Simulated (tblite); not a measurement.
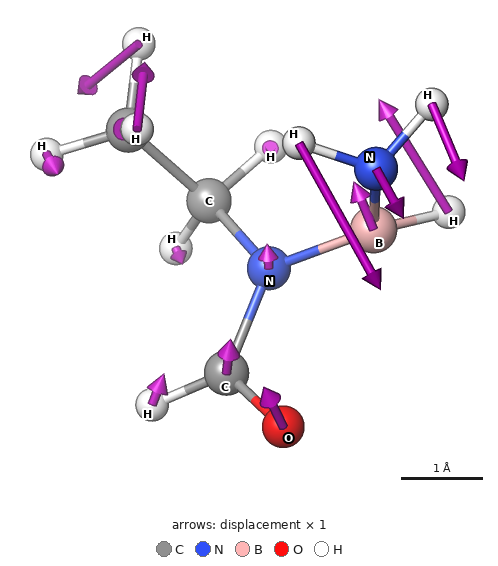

A relaxation of C$_{3}$H$_{9}$BN$_{2}$O. The starting structure is drawn; purple arrows show the displacements, at their true length. The two geometries are superimposed by the best rigid fit.

Style: ball-and-stick. Shown at a tilt.

Level of theory: GFN2-xTB geometry optimisation, gas phase in tblite 0.8.0. 

Which element moves most?

Answer. Hydrogen: up to 2.09 Å, against 0.72 Å for nitrogen.

Describe the change and its energy.

Answer. An H atom moves most after the best rigid fit: 2.09 Å. By element the largest moves are H 2.09 Å, N 0.72 Å, O 0.70 Å, B 0.66 Å, C 0.52 Å. Near-neighbour distances that change, for instance: B–N 1.529 → 1.376 Å, C–N 1.433 → 1.349 Å, C–O 1.276 → 1.212 Å, B–N 1.517 → 1.462 Å. Bond angles that change, for instance: B–N–H 110.2° → 124.9°, N–C–O 114.3° → 127.0°, B–N–H 108.4° → 120.3°. Among other motions, groups turn about C–C by about 45°. After 119 geometry steps the energy has fallen by 1.969 eV. The run took 1 s on 1 thread of Arm Neoverse N1 (shared host).
